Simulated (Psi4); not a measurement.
# BH2Cl (SMILES [H]B([H])Cl) at CCD/6-311G(2df,2pd) (density fitting, density fitting for correlation)

Aim: the energy change on altering one bond length of BH2Cl at CCD/6-311G(2df,2pd) (density fitting, density fitting for correlation), from 2 runs. 

The calculation is run with Psi4 1.11.

## (1) Starting point

BH2Cl has 4 atoms, charge 0, and is taken as a singlet. As SMILES, `[H]B([H])Cl`. The shape is that of a GFN2-xTB optimisation.

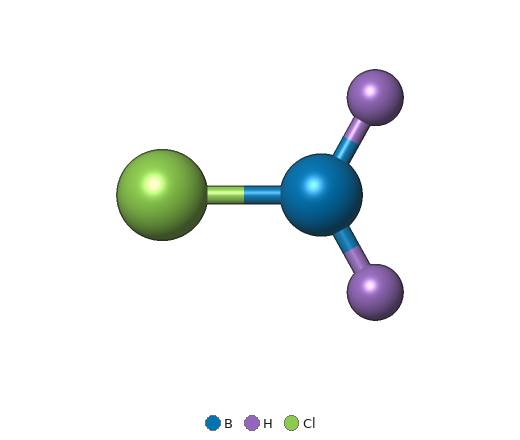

The structure, seen from a chosen angle (boron blue, hydrogen purple, chlorine green).

## (2) A single-point energy at CCD/6-311G(2df,2pd) (density fitting, density fitting for correlation)

job.dat

```
memory 1.6 GB

molecule {
  0 1
  B      0.069310     0.114420    -0.000410
  H      1.240090     0.070720     0.015540
  H     -0.512130     1.131590    -0.018950
  Cl    -0.797280    -1.316740     0.003830
}

set globals {
  basis 6-311G(2df,2pd)
  freeze_core true
  cc_type df
  scf_type df
}

energy('ccd')
print_variables()
```

Run with:

```
$ psi4 -n 1 job.dat job.out
```

job.out:

```text
[...]
  Running in c1 symmetry.
[...]
  Nuclear repulsion =   38.958045577157094
[...]
  Multiplicity = 1
[...]
  Nalpha       = 12
  Nbeta        = 12
[...]
    Number of basis functions: 96
[...]
   @DF-RHF iter   1:  -485.37286688058362   -4.26526e-01   1.36438e-03 ADIIS/DIIS
[...]
   @DF-RHF iter  10:  -485.38523635550706   -1.83604e-11   5.30695e-09 DIIS
[...]
    Orbital Energies [Eh]
    ---------------------
    Doubly Occupied:
       1A   -104.842450     2A    -10.571998     3A     -8.039443
       4A     -8.038302     5A     -8.037714     6A     -7.651552
       7A     -1.135012     8A     -0.711096     9A     -0.573988
      10A     -0.553997    11A     -0.498359    12A     -0.438353
[...]
  @DF-RHF Final Energy:  -485.38523635550706
   => Energetics <=
    Nuclear Repulsion Energy =             38.9580455771570939
    One-Electron Energy =                -746.5020359221352919
    Two-Electron Energy =                 222.1587539894711085
    Total Energy =                       -485.3852363555070610
[...]
 Multipole Moments:
 ------------------------------------------------------------------------------------
     Multipole            Electronic (a.u.)      Nuclear  (a.u.)        Total (a.u.)
 ------------------------------------------------------------------------------------
 L = 1.  Multiply by 2.5417464519 to convert [e a0] to [Debye]
 Dipole X            :         -1.2077665            1.3494151            0.1416485
 Dipole Y            :         -1.9948538            2.2287107            0.2338569
 Dipole Z            :          0.0055640           -0.0063272           -0.0007632
 Magnitude           :                                                    0.2734117
[...]
	DF-MP2 Total Energy (a.u.)         :  -485.67060228504897
[...]
```

Run time: 7.8 s. Hardware: 1 thread of Intel Xeon Platinum 8488C (Sapphire Rapids), shared host; peak memory 0.32 GiB.

## (3) The distorted shape

bclh2.json

```json
{
  "schema_name": "qcschema_input",
  "schema_version": 1,
  "molecule": {
    "schema_name": "qcschema_molecule",
    "schema_version": 2,
    "symbols": ["B", "H", "H", "Cl"],
    "geometry": [0.57049887, -0.55267686, 0.01323942, 2.78295242, -0.63525789, 0.04338055, -0.96778544, 2.13839519, -0.03581031, -1.06711889, -3.2571773, 0.02125186],
    "molecular_charge": 0,
    "molecular_multiplicity": 1
  },
  "driver": "energy",
  "model": {
    "method": "ccd",
    "basis": "6-311G(2df,2pd)"
  },
  "keywords": {
    "freeze_core": "true",
    "cc_type": "df",
    "scf_type": "df"
  }
}
```

Run with:

```
$ psi4 --qcschema bclh2.json -n 1 --memory 1600MB
```

stdout:

```text
[...]
  Running in c1 symmetry.
[...]
  Nuclear repulsion =   37.769409189507272
[...]
  Multiplicity = 1
[...]
  Nalpha       = 12
  Nbeta        = 12
[...]
    Number of basis functions: 96
[...]
   @DF-RHF iter   1:  -485.32213284794852   -4.96672e-01   1.38180e-03 DIIS/ADIIS
[...]
   @DF-RHF iter  10:  -485.33405671222704   -2.50679e-11   6.76133e-09 DIIS
[...]
    Orbital Energies [Eh]
    ---------------------
    Doubly Occupied:
       1A   -104.856767     2A    -10.585903     3A     -8.053320
       4A     -8.052128     5A     -8.051582     6A     -7.702423
       7A     -1.147602     8A     -0.701266     9A     -0.576417
      10A     -0.521172    11A     -0.509802    12A     -0.410744
[...]
  @DF-RHF Final Energy:  -485.33405671222704
   => Energetics <=
    Nuclear Repulsion Energy =             37.7694091895072717
    One-Electron Energy =                -743.8686791018632221
    Two-Electron Energy =                 220.7652132001288976
    Total Energy =                       -485.3340567122270386
[...]
 Multipole Moments:
 ------------------------------------------------------------------------------------
     Multipole            Electronic (a.u.)      Nuclear  (a.u.)        Total (a.u.)
 ------------------------------------------------------------------------------------
 L = 1.  Multiply by 2.5417464519 to convert [e a0] to [Debye]
 Dipole X            :         -0.8812443            1.1314023            0.2501580
 Dipole Y            :         -2.7205515            2.6101021           -0.1104495
 Dipole Z            :          0.0176717           -0.0132786            0.0043931
 Magnitude           :                                                    0.2734912
[...]
	DF-MP2 Total Energy (a.u.)         :  -485.62159230446082
[...]
```

The result, in JSON:

```text
{
 "driver": "energy",
 "model": {
  "method": "ccd",
  "basis": "6-311G(2df,2pd)"
 },
 "success": true,
 "return_result": -485.6518948528728,
 "properties": {
  "calcinfo_nbasis": 96,
  "calcinfo_nmo": 96,
  "calcinfo_nalpha": 12,
  "calcinfo_nbeta": 12,
  "calcinfo_natom": 4,
  "nuclear_repulsion_energy": 37.76940918950727,
  "return_energy": -485.6518948528728,
  "scf_one_electron_energy": -743.8686791018632,
  "scf_two_electron_energy": 220.7652132001289,
  "scf_dipole_moment": [0.25015804918507034, -0.11044945247816873, 0.004393090295576725],
  "scf_total_energy": -485.33405671222704,
  "scf_iterations": 10,
  "mp2_singles_energy": 0.0,
  "mp2_doubles_energy": -0.2875355922337612,
  "mp2_correlation_energy": -0.28753559223378033,
  "mp2_total_energy": -485.6215923044608
 }
}
```

It took 9 s on 1 thread of Intel Xeon Platinum 8488C (Sapphire Rapids), shared host; peak memory 0.32 GiB.

## (4) What came out

Level: CCD/6-311G(2df,2pd) (density fitting, density fitting for correlation), 6 core orbitals frozen.

```
                                                         quantity          value
                                        first shape: total energy  -485.69917 Eh
                 first shape: HOMO energy (Hartree–Fock orbitals)      -11.93 eV
                 first shape: LUMO energy (Hartree–Fock orbitals)        2.11 eV
               first shape: HOMO–LUMO gap (Hartree–Fock orbitals)       14.04 eV
         first shape: correlation energy (6 core orbitals frozen)     -313.9 mEh
                                    distorted shape: total energy  -485.65189 Eh
             distorted shape: HOMO energy (Hartree–Fock orbitals)      -11.18 eV
             distorted shape: LUMO energy (Hartree–Fock orbitals)        1.90 eV
           distorted shape: HOMO–LUMO gap (Hartree–Fock orbitals)       13.08 eV
     distorted shape: correlation energy (6 core orbitals frozen)     -317.8 mEh
energy change with the B1–H3 bond stretched from 1.172 to 1.640 Å       1.286 eV
```

In words: With the B1–H3 bond stretched from 1.172 to 1.640 Å the energy rises by 1.29 eV (124 kJ/mol). The first shape isn't relaxed at this level, so the change isn't measured from a minimum.
